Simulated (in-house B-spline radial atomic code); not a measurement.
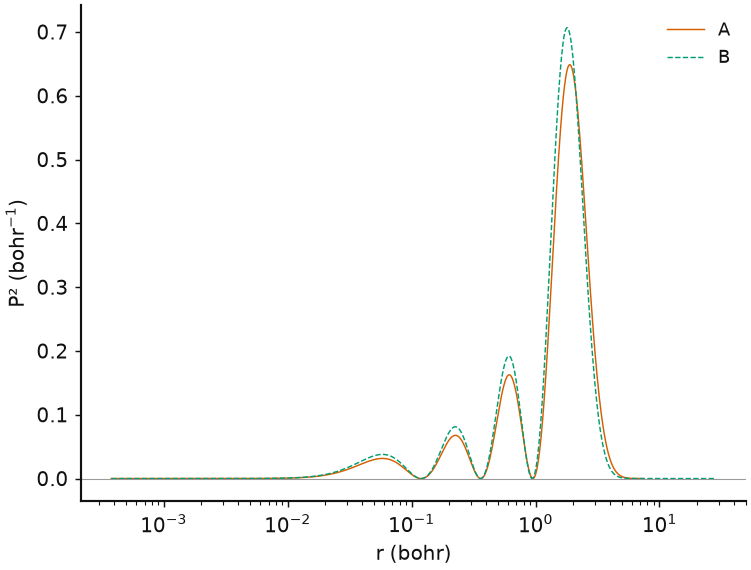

The I³⁺ ion was computed in two configurations: [Kr] 4d10 5s2 5p2 (high spin); [Kr] 4d9 5s2 5p2 6f1 (high spin). All numbers are computed, not measured: scalar-relativistic (spin-free one-electron X2C) PBE, spin-polarised, spherical fractional occupations, Fermi nucleus, basis-set limit (an in-house B-spline radial code). Radial functions and radii carry no picture-change correction.

The plot shows P² of the 5p up orbital in both runs.

Q: Which curve belongs to which run?

Answer: A is [Kr] 4d10 5s2 5p2 (high spin) (⟨r⟩ = 2.11 bohr, eigenvalue −35.1 eV); B is [Kr] 4d9 5s2 5p2 6f1 (high spin) (⟨r⟩ = 1.98 bohr, eigenvalue −44.0 eV). The orbital is smaller where the other electrons screen the nucleus less.

Of two timed runs behind this, the shorter needed 0.32 s of wall time and the longer 0.46 s, on one thread (processor not recorded).
